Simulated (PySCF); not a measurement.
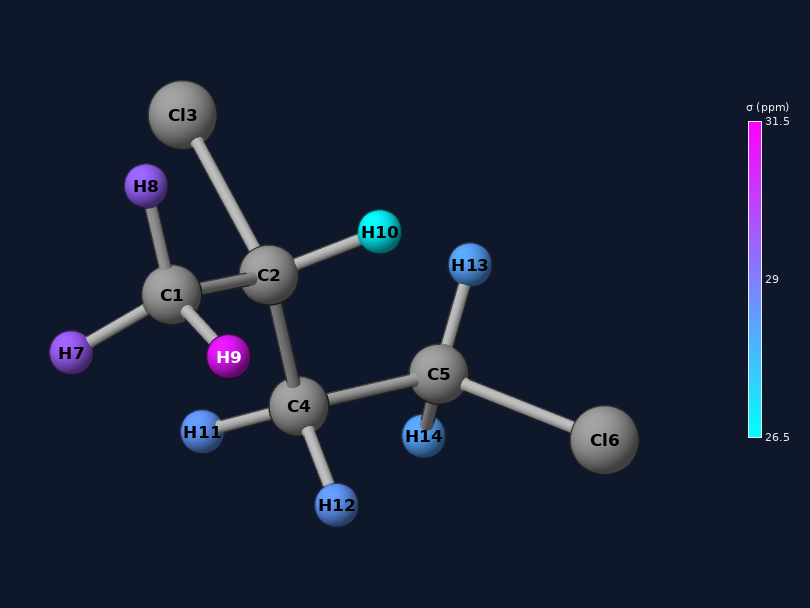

Atoms are coloured by their isotropic NMR shieldings (H only, the others grey). Geometry: a frame of a GFN2-xTB molecular-dynamics simulation, not a minimum. Properties computed with GIAO PBE0/pcSseg-1 NMR shielding, non-relativistic, gas phase (PySCF 2.14.0).

**Which H atom is the most shielded (lowest chemical shift)?**

H9 (31.03 ppm).

**Which H atom is the least shielded (highest chemical shift)?**

H10 (26.65 ppm).

**How wide is the range of H shifts?**

4.38 ppm.

Give the isotropic NMR shieldings of the H atoms atom by atom.

| atom | σ (ppm) |
| --- | --- |
| H7 | 29.64 |
| H8 | 29.53 |
| H9 | 31.03 |
| H10 | 26.65 |
| H11 | 28.49 |
| H12 | 28.48 |
| H13 | 28.25 |
| H14 | 28.22 |

Cost: the PBE0/pcSseg-1 NMR shielding run behind this (14 atoms in its input) took 41 s (wall time) on one thread (processor not recorded).
